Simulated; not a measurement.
## Geometry relaxation, with input and output: SnH₆O₂ (part 1 of 2)

- system: SnH₆O₂
- method: RHF/def2-SVP

It belongs to a series of runs on one base structure; here: end point B relaxed.

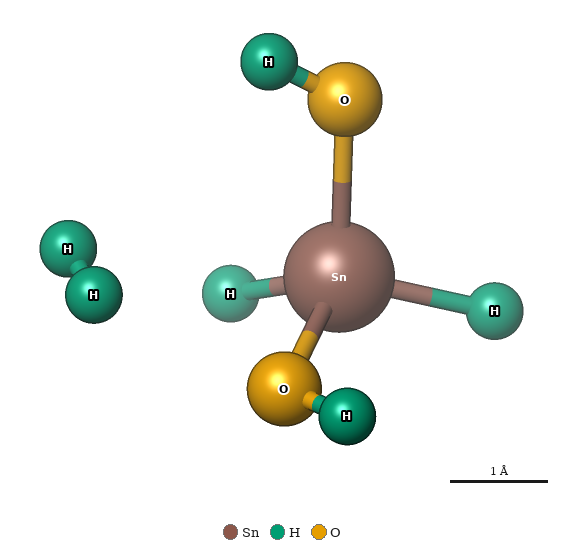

Fig. 1: The structure as given in the input (ball-and-stick view, seen at a tilt). Sticks mark near contacts. Bond lengths as drawn: H–H 0.71 Å, H–O 0.95 Å, H–Sn 1.69 to 1.70 Å and O–Sn 1.96 Å.

Input file
```yaml
crystal:
  periodic: [false, false, false]
  atoms:
    - { symbol: Sn, position_ang: [0.475933, 0.268332, -0.358523] }
    - { symbol: H, position_ang: [-0.996036, 0.313705, 2.196569] }
    - { symbol: H, position_ang: [1.494322, 0.290693, -1.720633] }
    - { symbol: O, position_ang: [-1.122312, 1.241993, -0.938894] }
    - { symbol: H, position_ang: [-1.809245, 1.415543, -0.313322] }
    - { symbol: H, position_ang: [0.08467, -1.261184, 0.257651] }
    - { symbol: O, position_ang: [1.327868, 1.288769, 1.086367] }
    - { symbol: H, position_ang: [1.898333, 2.003838, 0.848604] }
    - { symbol: H, position_ang: [-0.430633, 0.732611, 2.314982] }
basis:
  gaussian: { orbitals: def2-SVP }
hamiltonian:
  xc: hf
relax:
  f_tol: 0.03
  max_steps: 50
output:
  orbitals: {}
```

Machine: 2 threads of Arm Neoverse V2, 24 GiB of memory available, shared host.

Launched with:
```bash
dft run input.yaml --threads 2 --pin off --max-ram 3072MiB --backend cpu --events-out ev --progress --plain --runs-dir out
```

The program's output
```
The last accepted step is kept in [file] (removed where the run ends without a failure and the disk answers)
Engine: dft, aarch64-unknown-linux-gnu
Functional definition: HF
  exchange = exact_x
  correlation = 0
974 factors; integrals over basis functions are off by at most 3.8e-4 eV
mean field evaluation 1: about -9965.6869 eV, gradient 4.8e1 eV
mean field evaluation 2: about -9965.7868 eV, gradient 4.8e1 eV
mean field evaluation 4: about -9970.3178 eV, gradient 2.4e0 eV
mean field evaluation 8: about -9970.3549 eV, gradient 9.4e-2 eV
mean field -9970.35499995 eV, -366.4037880989 hartree, gradient 2.1e-5 eV, S^2 0.000000; 0 other end points of the search recorded, 0 dependent functions left out
the calculation of the forces begins
reference -9970.35499995 eV, -366.4037880989 hartree; 22, 22 occupied and 62, 62 virtual orbitals, 974 factors
relax step   1: F+E_penalty+E_count = -9970.35499995 eV  Δ(F+E_penalty+E_count) = +0.000e0 eV  max|allowed force component| = 1.275e0 eV/Å  Δτ_max = 0.0000 Å  (36 SCF iters, accepted)
these checks for a lower state are left out or cut short: starts, cluster_reference, orbital_swaps, neighbouring_geometries, increment
974 factors; integrals over basis functions are off by at most 3.8e-4 eV
mean field evaluation 16: about -9970.4453 eV, gradient 9.5e-4 eV
mean field -9970.44535385 eV, -366.4071085433 hartree, gradient 6.9e-6 eV, S^2 0.000000; 0 other end points of the search recorded, 0 dependent functions left out
[... from here on the field's lines of each further geometry are left out, up to the last ...]
relax step   2: F+E_penalty+E_count = -9970.44535385 eV  Δ(F+E_penalty+E_count) = -9.035e-2 eV  max|allowed force component| = 2.195e-1 eV/Å  Δτ_max = 0.1986 Å  (35 SCF iters, accepted)
relax step   3: F+E_penalty+E_count = -9970.48574565 eV  Δ(F+E_penalty+E_count) = -4.039e-2 eV  max|allowed force component| = 1.399e-1 eV/Å  Δτ_max = 0.1930 Å  (35 SCF iters, accepted)
relax step   4: F+E_penalty+E_count = -9970.49979041 eV  Δ(F+E_penalty+E_count) = -1.404e-2 eV  max|allowed force component| = 6.171e-1 eV/Å  Δτ_max = 0.1950 Å  (36 SCF iters, accepted)
relax step   5: F+E_penalty+E_count = -9970.50629645 eV  Δ(F+E_penalty+E_count) = -6.506e-3 eV  max|allowed force component| = 4.533e-1 eV/Å  Δτ_max = 0.1452 Å  (35 SCF iters, accepted)
relax step   6: F+E_penalty+E_count = -9970.51219729 eV  Δ(F+E_penalty+E_count) = -5.901e-3 eV  max|allowed force component| = 1.076e-1 eV/Å  Δτ_max = 0.1997 Å  (35 SCF iters, accepted)
relax step   7: F+E_penalty+E_count = -9970.51187179 eV  Δ(F+E_penalty+E_count) = +3.255e-4 eV  max|allowed force component| = 3.548e-1 eV/Å  Δτ_max = 0.0880 Å  (35 SCF iters, rejected (line search))
relax step   8: F+E_penalty+E_count = -9970.51487116 eV  Δ(F+E_penalty+E_count) = -2.674e-3 eV  max|allowed force component| = 4.944e-2 eV/Å  Δτ_max = 0.0439 Å  (36 SCF iters, accepted)
relax step   9: F+E_penalty+E_count = -9970.51812582 eV  Δ(F+E_penalty+E_count) = -3.255e-3 eV  max|allowed force component| = 7.656e-2 eV/Å  Δτ_max = 0.0963 Å  (35 SCF iters, accepted)
relax step  10: F+E_penalty+E_count = -9970.51910708 eV  Δ(F+E_penalty+E_count) = -9.813e-4 eV  max|allowed force component| = 1.513e-1 eV/Å  Δτ_max = 0.1463 Å  (35 SCF iters, accepted)
relax step  11: F+E_penalty+E_count = -9970.52111276 eV  Δ(F+E_penalty+E_count) = -2.006e-3 eV  max|allowed force component| = 1.859e-1 eV/Å  Δτ_max = 0.0895 Å  (36 SCF iters, accepted)
relax step  12: F+E_penalty+E_count = -9970.52296311 eV  Δ(F+E_penalty+E_count) = -1.850e-3 eV  max|allowed force component| = 1.243e-1 eV/Å  Δτ_max = 0.0393 Å  (38 SCF iters, accepted)
relax step  13: F+E_penalty+E_count = -9970.52453082 eV  Δ(F+E_penalty+E_count) = -1.568e-3 eV  max|allowed force component| = 1.220e-1 eV/Å  Δτ_max = 0.1088 Å  (36 SCF iters, accepted)
relax step  14: F+E_penalty+E_count = -9970.52508914 eV  Δ(F+E_penalty+E_count) = -5.583e-4 eV  max|allowed force component| = 2.273e-1 eV/Å  Δτ_max = 0.1152 Å  (36 SCF iters, accepted)
relax step  15: F+E_penalty+E_count = -9970.52608565 eV  Δ(F+E_penalty+E_count) = -9.965e-4 eV  max|allowed force component| = 1.259e-1 eV/Å  Δτ_max = 0.0097 Å  (37 SCF iters, accepted)
relax step  16: F+E_penalty+E_count = -9970.52696023 eV  Δ(F+E_penalty+E_count) = -8.746e-4 eV  max|allowed force component| = 4.428e-3 eV/Å  Δτ_max = 0.0406 Å  (37 SCF iters, accepted)
relax step  17: F+E_penalty+E_count = -9970.52797180 eV  Δ(F+E_penalty+E_count) = -1.012e-3 eV  max|allowed force component| = 3.163e-2 eV/Å  Δτ_max = 0.1219 Å  (37 SCF iters, accepted)
relax step  18: F+E_penalty+E_count = -9970.52723045 eV  Δ(F+E_penalty+E_count) = +7.414e-4 eV  max|allowed force component| = 2.536e-1 eV/Å  Δτ_max = 0.1958 Å  (35 SCF iters, rejected (line search))
relax step  19: F+E_penalty+E_count = -9970.52872995 eV  Δ(F+E_penalty+E_count) = -7.582e-4 eV  max|allowed force component| = 5.130e-2 eV/Å  Δτ_max = 0.0961 Å  (36 SCF iters, accepted)
relax step  20: F+E_penalty+E_count = -9970.52894322 eV  Δ(F+E_penalty+E_count) = -2.133e-4 eV  max|allowed force component| = 9.546e-2 eV/Å  Δτ_max = 0.0977 Å  (36 SCF iters, accepted)
relax step  21: F+E_penalty+E_count = -9970.52910304 eV  Δ(F+E_penalty+E_count) = -1.598e-4 eV  max|allowed force component| = 8.718e-2 eV/Å  Δτ_max = 0.0243 Å  (37 SCF iters, accepted)
relax step  22: F+E_penalty+E_count = -9970.52951194 eV  Δ(F+E_penalty+E_count) = -4.089e-4 eV  max|allowed force component| = 1.891e-3 eV/Å  Δτ_max = 0.0146 Å  (37 SCF iters, accepted)
relax step  23: F+E_penalty+E_count = -9970.52964131 eV  Δ(F+E_penalty+E_count) = -1.294e-4 eV  max|allowed force component| = 1.459e-2 eV/Å  Δτ_max = 0.0368 Å  (37 SCF iters, accepted)
relax step  24: F+E_penalty+E_count = -9970.52975939 eV  Δ(F+E_penalty+E_count) = -1.181e-4 eV  max|allowed force component| = 6.501e-2 eV/Å  Δτ_max = 0.0802 Å  (36 SCF iters, accepted)
relax step  25: F+E_penalty+E_count = -9970.52982882 eV  Δ(F+E_penalty+E_count) = -6.943e-5 eV  max|allowed force component| = 5.088e-2 eV/Å  Δτ_max = 0.0034 Å  (38 SCF iters, accepted)
relax step  26: F+E_penalty+E_count = -9970.52981527 eV  Δ(F+E_penalty+E_count) = +1.355e-5 eV  max|allowed force component| = 6.720e-2 eV/Å  Δτ_max = 0.0079 Å  (37 SCF iters, rejected (line search))
the calculation of the forces begins
reference -9970.52988015 eV, -366.4102148278 hartree; 22, 22 occupied and 62, 62 virtual orbitals, 974 factors
relax step  27: F+E_penalty+E_count = -9970.52988015 eV  Δ(F+E_penalty+E_count) = -5.133e-5 eV  max|allowed force component| = 1.298e-2 eV/Å  Δτ_max = 0.0038 Å  (37 SCF iters, accepted)
974 factors; integrals over basis functions are off by at most 5.3e-4 eV
mean field evaluation 256: about -9965.9116 eV, gradient 4.8e1 eV
```

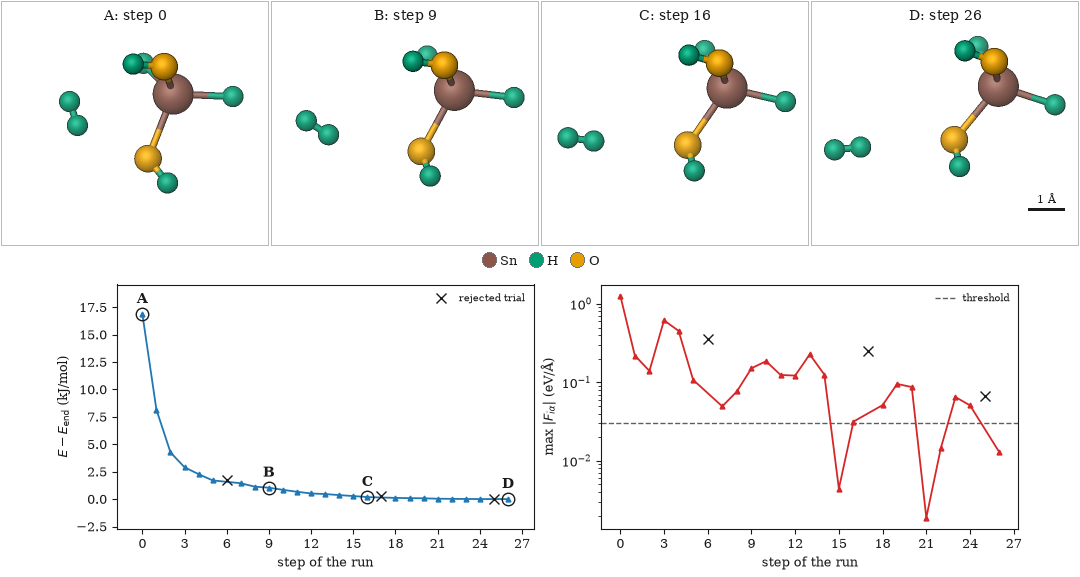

Fig. 2: Frames of the relaxation (ball-and-stick view, seen at a tilt) above the curves, on which the letters mark them (the first geometry is step 0 here and step 1 in the log).

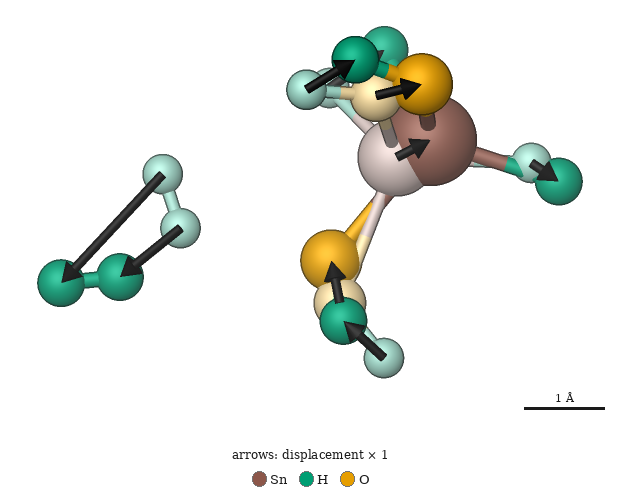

Fig. 3: Start (faint) and end (solid) with the displacements as black arrows, at true length (ball-and-stick view, seen at a tilt). The two geometries are laid on each other by the best rigid fit. H2 moves most after the best rigid fit: 1.87 Å. By element the largest moves are H 1.87 Å, O 0.60 Å, Sn 0.48 Å. Distances before and after: H2–H9 0.714 → 0.748 Å. Among the angles that change: H6–Sn1–O7 107.6° → 104.6°, H3–Sn1–O7 108.8° → 110.9°. Over 26 geometry steps the energy falls by 16.9 kJ/mol. The largest force component goes from 1.3 to 0.013 eV/Å. The line search rejected the trial steps at points 6, 17, 25 (counted from 0) and went back. (Atoms are counted from 1 in the order of the input.)

```
mean field -9970.52988015 eV, -366.4102148278 hartree, gradient 6.8e-6 eV, S^2 0.000000; 1 other end points of the search recorded, 0 dependent functions left out
the calculation of the forces begins
reference -9970.52988015 eV, -366.4102148278 hartree; 22, 22 occupied and 62, 62 virtual orbitals, 974 factors
Total energy: -9970.52988015 eV, -366.4102148278 hartree
Atom 0 at     0.584357     0.220697    -0.818483 Å, force    -0.002073     0.001946     0.003387 eV/Å
Atom 1 at    -0.818036     0.884775     3.906022 Å, force     0.001394    -0.000616     0.000035 eV/Å
Atom 2 at     1.889452     0.542495    -1.855051 Å, force    -0.001240    -0.002065    -0.001440 eV/Å
Atom 3 at    -0.904086     1.267814    -1.547744 Å, force    -0.009966    -0.001349     0.004837 eV/Å
Atom 4 at    -1.730388     1.266359    -1.089155 Å, force     0.012981     0.000047    -0.006827 eV/Å
Atom 5 at     0.144766    -1.402478    -0.589316 Å, force     0.000124    -0.000080    -0.002047 eV/Å
Atom 6 at     0.943517     0.896126     0.991190 Å, force    -0.002186    -0.005944     0.000157 eV/Å
Atom 7 at     1.222736     1.793019     1.093124 Å, force     0.001531     0.008631     0.001570 eV/Å
Atom 8 at    -0.409418     0.825493     3.282214 Å, force    -0.000565    -0.000570     0.000328 eV/Å
Dipole moment:     0.086223    -0.086711    -0.107716 e Å
```

Trajectory as extended XYZ (Å, eV, eV/Å), 27 frames, from step=1 to step=27
```
9
Properties=species:S:1:pos:R:3:forces:R:3 step=1 energy=-9970.35500
Sn    0.4759    0.2683   -0.3585    0.0998  -0.0613  -0.3049
H    -0.9960    0.3137    2.1966   -1.2748  -0.8294  -0.0355
H     1.4943    0.2907   -1.7206   -0.0023  -0.0033  -0.0022
O    -1.1223    1.2420   -0.9389   -0.0429   0.0058   0.0470
H    -1.8092    1.4155   -0.3133    0.0351   0.0005  -0.0196
H     0.0847   -1.2612    0.2577    0.0127  -0.0004   0.0056
O     1.3279    1.2888    1.0864    0.2001   0.0999  -0.0346
H     1.8983    2.0038    0.8486   -0.0148  -0.0084   0.0062
H    -0.4306    0.7326    2.3150    0.9871   0.7966   0.3379
9
Properties=species:S:1:pos:R:3:forces:R:3 step=2 energy=-9970.44535
Sn    0.5101    0.2703   -0.4129   -0.0360   0.0149   0.0417
H    -1.1209    0.3041    2.3506    0.0899   0.1174   0.1017
H     1.5187    0.2921   -1.7726    0.0234  -0.0005  -0.1040
O    -1.1087    1.2407   -0.9492    0.0412  -0.0011  -0.0065
H    -1.7819    1.4119   -0.3081    0.0568  -0.0167  -0.0058
H     0.1085   -1.2492    0.2310    0.0490   0.0354  -0.0269
O     1.3757    1.2820    1.0379    0.0326  -0.0328  -0.0787
H     1.9169    2.0227    0.8105   -0.0373  -0.0082   0.0010
H    -0.4954    0.7197    2.3857   -0.2195  -0.1083   0.0774
9
Properties=species:S:1:pos:R:3:forces:R:3 step=3 energy=-9970.48575
Sn    0.5391    0.2613   -0.4699    0.0526   0.0398  -0.0282
H    -1.1989    0.3256    2.5258    0.0055   0.0381   0.0565
H     1.5269    0.2941   -1.8521   -0.0049  -0.0002   0.0034
O    -1.0762    1.2420   -0.9901   -0.0316   0.0168   0.0165
H    -1.7336    1.4232   -0.3352    0.0438  -0.0127  -0.0224
H     0.1545   -1.2590    0.1720    0.0018  -0.0231   0.0043
O     1.3925    1.2514    1.0001    0.1153   0.1149  -0.1011
H     1.8805    2.0371    0.7932   -0.1187  -0.1399   0.0458
H    -0.5619    0.7186    2.5291   -0.0638  -0.0337   0.0252
9
Properties=species:S:1:pos:R:3:forces:R:3 step=4 energy=-9970.49979
Sn    0.5692    0.2500   -0.5254    0.0259  -0.0084  -0.0138
H    -1.2797    0.3501    2.7016    0.1475   0.0978   0.0105
H     1.5473    0.2914   -1.9138   -0.0096  -0.0040   0.0024
O    -1.0467    1.2423   -1.0220   -0.0574   0.0395   0.0476
H    -1.6819    1.4428   -0.3499    0.0581  -0.0275  -0.0570
H     0.1837   -1.2720    0.1160    0.0055  -0.0105  -0.0093
O     1.4271    1.2175    0.9544    0.2912   0.6171  -0.1480
H     1.8222    2.0694    0.7719   -0.2997  -0.6150   0.1437
H    -0.6182    0.7028    2.6400   -0.1614  -0.0889   0.0239
9
Properties=species:S:1:pos:R:3:forces:R:3 step=5 energy=-9970.50630
Sn    0.5822    0.2465   -0.5526    0.0930   0.0867  -0.0377
H    -1.2852    0.4302    2.8226   -0.0602  -0.0181   0.0175
H     1.5598    0.2899   -1.9401   -0.0116  -0.0165  -0.0119
O    -0.9993    1.3046   -1.0263    0.0127  -0.0591  -0.0239
H    -1.7008    1.3671   -0.3977   -0.0443   0.0280   0.0253
H     0.1720   -1.2784    0.0673   -0.0137   0.0042  -0.0012
O     1.4687    1.1795    0.9315   -0.1452  -0.4533   0.0898
H     1.7301    2.0734    0.8184    0.1074   0.3963  -0.0697
H    -0.6046    0.6816    2.6497    0.0619   0.0318   0.0118
9
Properties=species:S:1:pos:R:3:forces:R:3 step=6 energy=-9970.51220
Sn    0.5982    0.2525   -0.5989   -0.0404   0.0414   0.0012
H    -1.3284    0.4596    3.0153    0.1076   0.0218  -0.0408
H     1.5928    0.3059   -1.9738    0.0135   0.0187   0.0084
O    -1.0043    1.2678   -1.1067    0.0153  -0.0325   0.0658
H    -1.6756    1.4042   -0.4543    0.0416  -0.0053  -0.0470
H     0.2002   -1.2811    0.0066   -0.0119  -0.0107   0.0038
O     1.4215    1.1849    0.9239    0.0082   0.0476  -0.0798
H     1.7596    2.0578    0.7854   -0.0389  -0.0747   0.0366
H    -0.6412    0.6426    2.7755   -0.0949  -0.0061   0.0517
9
Properties=species:S:1:pos:R:3:forces:R:3 step=7 energy=-9970.51187 accepted=F
Sn    0.5998    0.2450   -0.6130   -0.0234  -0.0067   0.0413
H    -1.3066    0.4430    2.9744    0.3548   0.1491  -0.0613
H     1.6000    0.3115   -1.9832   -0.0022   0.0086   0.0080
O    -0.9965    1.2739   -1.1046    0.0339  -0.0133  -0.0186
H    -1.6731    1.3919   -0.4562   -0.0160   0.0043   0.0094
H     0.1905   -1.2876   -0.0103   -0.0014  -0.0161  -0.0312
O     1.4238    1.1517    0.9226    0.0265   0.1055  -0.0287
H     1.7006    2.0512    0.8225   -0.0221  -0.0872   0.0168
H    -0.6156    0.7137    2.8207   -0.3501  -0.1442   0.0642
9
Properties=species:S:1:pos:R:3:forces:R:3 step=8 energy=-9970.51487
Sn    0.5964    0.2468   -0.6089   -0.0058   0.0184   0.0037
H    -1.3032    0.4695    3.0333    0.0494   0.0120  -0.0155
H     1.6063    0.3175   -1.9719    0.0087   0.0094   0.0077
O    -1.0008    1.2644   -1.1214   -0.0018  -0.0104   0.0298
H    -1.6736    1.4022   -0.4717    0.0137  -0.0010  -0.0255
H     0.1928   -1.2917   -0.0191   -0.0052  -0.0091  -0.0016
O     1.4028    1.1676    0.9289   -0.0019   0.0107  -0.0406
H     1.7244    2.0487    0.8098   -0.0180  -0.0305   0.0179
H    -0.6223    0.6694    2.7938   -0.0391   0.0004   0.0240
```
